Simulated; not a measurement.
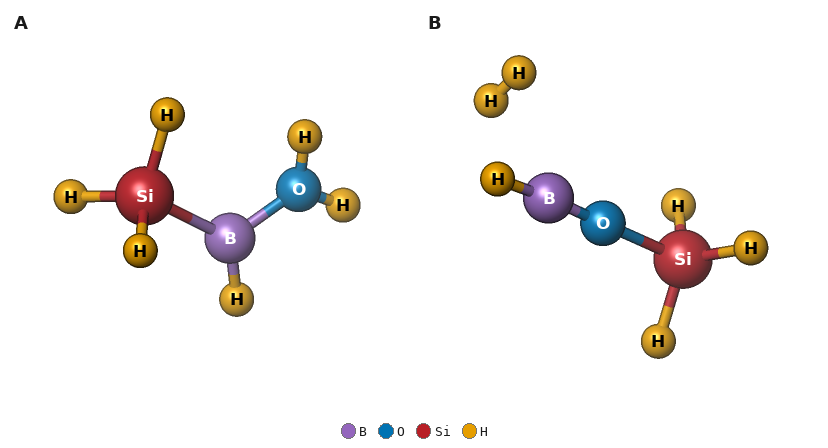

2 stationary structures of one formula. The species has charge +1 and is a spin singlet. Geometries: PBE-D4/def2-SVP. Electronic energies: PBE-D4/def2-SVP, without zero-point energy. No frequency run is at hand to confirm each as a minimum. Each is one conformer, not always the lowest.

**Rank them by energy, lowest first.**

B is lowest; A lies 0.741 eV above it.

Cost: of two timed runs behind this (inputs of 9 atoms), the shorter took 18 s of wall time and the longer 24 s, on 2 threads of Arm Neoverse V2. The hosts were shared, so the times are rough. The program was a development build.
